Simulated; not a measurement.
# Vibrational modes of PbO

PbO, hexagonal, space group P6₃mc (No. 186); a = 4.171 Å and c = 5.598 Å. Drawn are three of the zone-centre modes. The arrows give direction and relative size of each atom's displacement. Modes computed with PBEsol by linear response (a plane-wave cutoff of 420 eV and 9 × 9 × 4 k-points), at the computed lattice constants.

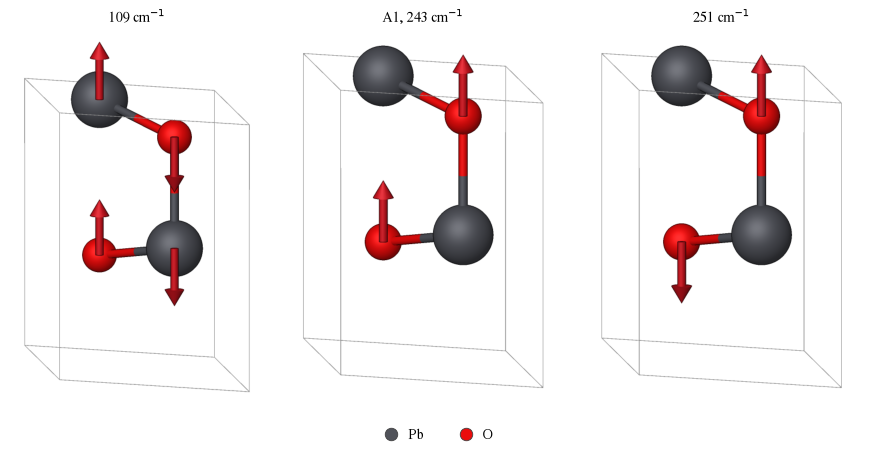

The mode at 109 cm⁻¹: Pb has 93 % of the kinetic energy. The A1 mode at 243 cm⁻¹: O has 93 % of the kinetic energy. It is active in infrared absorption and Raman scattering. The mode at 251 cm⁻¹: O has 93 % of the kinetic energy. For polar vibrations these are the transverse frequencies; the longitudinal partner, which the crystal's own electric field lifts, lies higher.

Away from the zone centre this structure has imaginary frequencies with PBEsol, so it isn't stable at this level.

The structure was drawn up for calculations; no measured crystal of this kind stands behind it.

Run time: 9.5 min on 4 threads of Arm Neoverse V1, shared host (DFPT phonons and Raman tensors, PBEsol, PbO, 4 atoms, k-mesh 9×9×4, cutoff 420 eV).
